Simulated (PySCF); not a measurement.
## Electronic structure of C3H4FN in real space

```yaml
atoms:
  - { symbol: F, position_ang: [1.0328, 0.2040, 1.6272] }
  - { symbol: C, position_ang: [1.0762, -0.5713, 0.4658] }
  - { symbol: C, position_ang: [-0.1048, -0.4095, -0.3225] }
  - { symbol: N, position_ang: [-0.7844, -0.7727, -1.3018] }
  - { symbol: C, position_ang: [-1.3944, 0.2711, -0.3791] }
  - { symbol: H, position_ang: [1.1058, -1.5985, 0.8807] }
  - { symbol: H, position_ang: [2.0387, -0.3526, 0.0016] }
  - { symbol: H, position_ang: [-2.2172, 0.0786, 0.2959] }
  - { symbol: H, position_ang: [-1.4649, 1.2280, -0.8306] }
```

Geometry: GFN2-xTB, MD frame at 250 fs, 300 K.

Level of theory: PBE0/pcSseg-1, SCF density, gas phase, non-relativistic in PySCF 2.14.0.

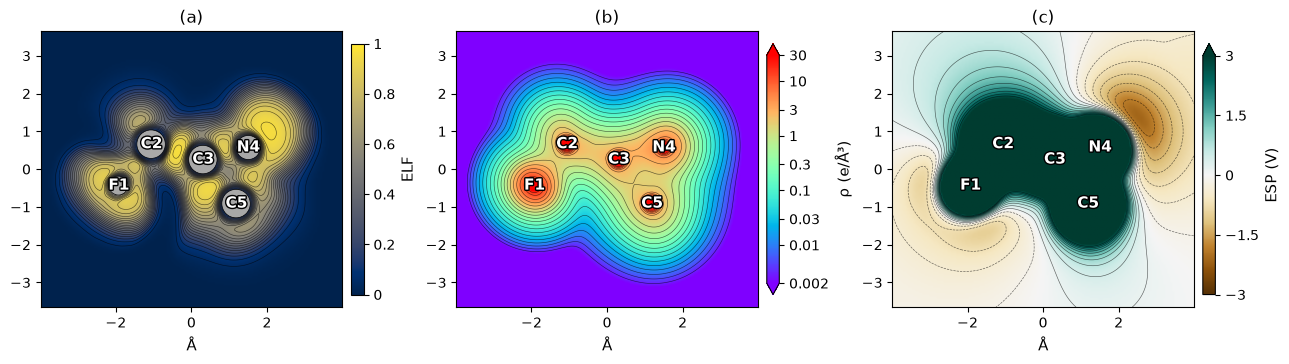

Figure 1. (a) ELF; (b) total electron density; (c) electrostatic potential on the plane of atoms F1, C2 and C3. Grey discs cover the atomic cores in the ELF map.

Interpret the plot.

The plane passes through F, C and N nuclei. C–N (1.25 Å): ρ is about 2.9 e/Å³ halfway; the ELF peaks at about 0.85 between the atoms: a short, multiple covalent bond. C–F (1.40 Å): the density is about 2 e/Å³ at the midpoint, with its minimum of 1.6 e/Å³ about 0.5 Å from C; the ELF peaks at about 0.85 between the atoms, as expected for a shared but strongly polarised pair. C–C (1.43 Å): ρ is about 2 e/Å³ halfway; the ELF peaks at about 0.95 between the atoms (a covalent bond). The ELF also peaks beside F1 and N4, away from the bonds: lone-pair regions. In this plane, outside the dense part of the molecule, the potential is most negative (−2.1 V) near N4.

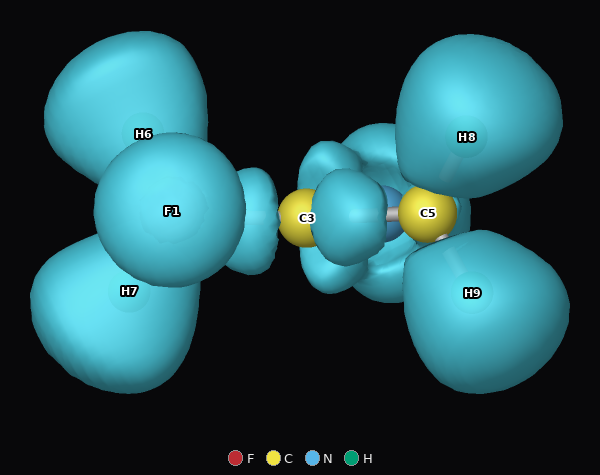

Figure 2. Isosurface of the electron localisation function at 0.75 (cyan), seen from one side. Only the valence region is drawn (cores and ρ < 0.01 e/Å³ removed).

Where are the electrons localised?

The surface consists of two regions between bonded C–C atoms (shared pairs), four regions around hydrogen nuclei, one region on F in which the atom's valence shell and bonds are merged and one region on N in which the atom's valence shell and bonds are merged.

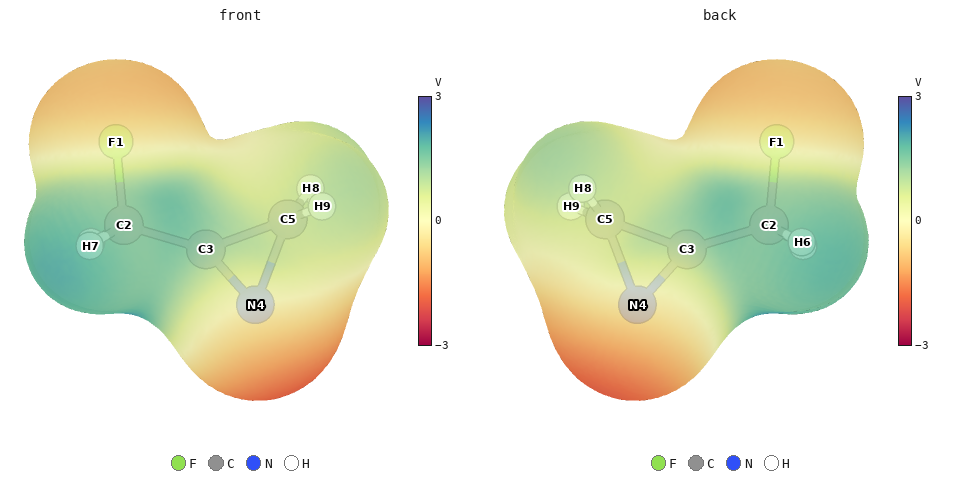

Figure 3. The molecular electrostatic potential painted on the density surface at 0.004 e/bohr³, seen from the front and from behind; the colour scale runs from red (negative) to blue (positive).

Describe the electrostatic potential map.

The most negative region (about −1.9 V) lies over N4, the most positive (about +2.0 V) over C2. N4 is a likely acceptor of a hydrogen bond.

How polar is the molecule by this calculation?

Its dipole moment is 1.24 D.

Cost: the PBE0/pcSseg-1 NMR shielding run behind this (9 atoms in its input) needed 5.8 s (wall time) on one thread of AMD EPYC 9R14, with a peak memory of 0.48 GiB. The host was shared with other jobs, which can slow a run.
